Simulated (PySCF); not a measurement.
# doublet GeH2O+: levels of theory compared

Aim: a comparison of 6 runs (UB3LYP/6-31G*, U-wB97M-V/cc-pVTZ, UB3LYP/cc-pVTZ, UBLYP/cc-pVTZ, UM06-L/cc-pVTZ, USVWN5/cc-pVTZ) of doublet GeH2O+. 

Program for the calculation: PySCF 2.14.0.

3 further runs of the same task are left out: 3 set aside as unsound or not needed. Runs told in other sessions of the task aren't counted.

### 1 Starting point

The species is GeH2O+ (4 atoms), meant as a doublet with charge +1. SMILES of the parent species: `[O]=[GeH2]`. The shape comes from GFN2-xTB, which is rough for such elements, and wasn't checked as a minimum. That shape belongs to the parent species and isn't relaxed for this state.

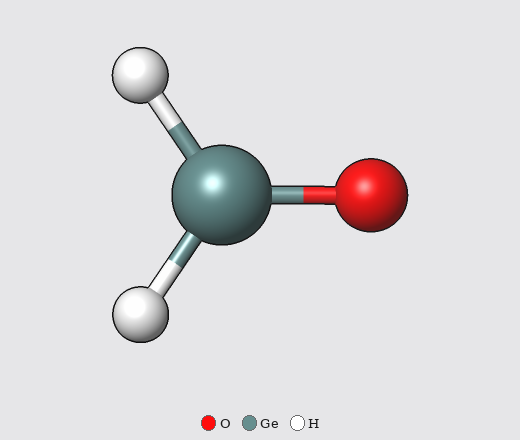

The structure, seen from a chosen angle (oxygen red, germanium teal, hydrogen white).

### 2 The energy at UB3LYP/6-31G(d) (spherical functions) (run 1)

File input.py:

```python
from pyscf import gto, dft

system = gto.M(
    atom='''
O     -0.108357    -1.775265     2.467926
Ge    -0.002287    -0.038891     0.054103
H     -2.101753     0.132942    -1.911609
H      2.212397     1.681233    -0.610419
''',
    verbose=4,
    max_memory=1860,
    spin=1,
    unit='bohr',
    basis='6-31g*',
    charge=1,
)

myscf = dft.UKS(system)
myscf.xc = 'b3lyp'
myscf.grids.level = 5
myscf.conv_tol = 1e-10
myscf.kernel()
if not myscf.converged:
    myscf = myscf.newton().run(myscf.mo_coeff, myscf.mo_occ)

energy = myscf.e_tot
print('Final energy', energy)
```

Run with:

```console
$ OMP_NUM_THREADS=1 python input.py
```

What it wrote:

```text
PySCF version 2.14.0

[... 53 lines left out ...]
WARN: HOMO -0.337774239005127 >= LUMO -0.337774239005128
[... 50 lines left out ...]
converged SCF energy = -2152.75076756432  <S^2> = 0.75819371  2S+1 = 2.008177
Final energy -2152.7507675643174
```

Run time: 9.6 s. Hardware: 1 thread of Arm Neoverse V2, shared host; peak memory 0.3 GiB.

### 3 A single-point energy at U-wB97M-V/cc-pVTZ (run 2)

File job.py:

```python
from pyscf import gto, dft

mol = gto.Mole()
mol.atom = [
    ('O', (-0.057340, -0.939430, 1.305970)),
    ('Ge', (-0.001210, -0.020580, 0.028630)),
    ('H', (-1.112200, 0.070350, -1.011580)),
    ('H', (1.170750, 0.889670, -0.323020)),
]
mol.verbose = 4
mol.spin = 1
mol.charge = 1
mol.max_memory = 1860
mol.basis = 'cc-pvtz'
mol.build()

ks = dft.UKS(mol, xc='wb97m-v')
ks.grids.level = 5
ks.nlcgrids.level = 1
ks.conv_tol = 1e-10
ks.kernel()
if not ks.converged:
    ks = ks.newton().run(ks.mo_coeff, ks.mo_occ)

energy = ks.e_tot
print(f'total energy: {energy:.8f} hartree')
```

Run with:

```console
$ OMP_NUM_THREADS=1 python job.py
```

What it wrote:

```text
PySCF version 2.14.0

[... 124 lines left out ...]
converged SCF energy = -2152.92724904541  <S^2> = 0.75759412  2S+1 = 2.0075798
total energy: -2152.92724905 hartree
```

Wall time 96 s (1 thread of Arm Neoverse V2, shared host); peak memory 0.57 GiB.

Runs 3 to 5 aren't shown in full; the table further down has their settings and results.

### 4 The energy at USVWN5/cc-pVTZ (run 6)

File input.py:

```python
from pyscf import gto, dft

mol = gto.M(
    atom='O -0.057340 -0.939430 1.305970; Ge -0.001210 -0.020580 0.028630; H -1.112200 0.070350 -1.011580; H 1.170750 0.889670 -0.323020',
    charge=1,
    verbose=3,
    spin=1,
    max_memory=1860,
    basis='cc-pvtz',
)

mf = dft.UKS(mol)
mf.xc = 'svwn'
mf.grids.level = 5
mf.conv_tol = 1e-10
mf.kernel()
if not mf.converged:
    mf = mf.newton().run(mf.mo_coeff, mf.mo_occ)

e_final = mf.e_tot
print('E(%s) = %.9f' % ('SVWN5', e_final))
```

Run with:

```console
$ OMP_NUM_THREADS=1 python input.py
```

What it wrote:

```text
converged SCF energy = -2149.36965192958  <S^2> = 0.75562907  2S+1 = 2.0056212
E(SVWN5) = -2149.369651930
```

Wall time 15 s (1 thread of Arm Neoverse V2, shared host); peak memory 0.33 GiB.

### 5 All runs side by side

| run | level | nlc grid | energy (Eh) | HOMO energy (eV) | LUMO energy (eV) | ⟨S²⟩ | wall time |
| --- | --- | --- | --- | --- | --- | --- | --- |
| 1 | UB3LYP/6-31G* (spherical functions) | – | -2152.750768 | -17.16 | -13.01 | 0.758 | 9.6 s |
| 2 | U-wB97M-V/cc-pVTZ | 1 | -2152.927249 | -19.34 | -10.20 | 0.758 | 96 s |
| 3 | UB3LYP/cc-pVTZ | – | -2153.118378 | -17.06 | -12.95 | 0.758 | 25 s |
| 4 | UBLYP/cc-pVTZ | – | -2153.126038 | -15.75 | -13.97 | 0.756 | 23 s |
| 5 | UM06-L/cc-pVTZ | – | -2153.012261 | -16.11 | -13.57 | 0.759 | 52 s |
| 6 | USVWN5/cc-pVTZ | – | -2149.369652 | -15.81 | -14.40 | 0.756 | 15 s |

### 6 Results

```
                                 quantity           value
                      run 6: total energy  -2149.36965 Eh
run 6: HOMO energy (highest over α and β)       -15.81 eV
 run 6: LUMO energy (lowest over α and β)       -14.40 eV
                              run 6: ⟨S²⟩           0.756
```

What this shows: Totals of different functionals can't be ranked against each other. All runs together took 3.7 min, the longest 96 s.
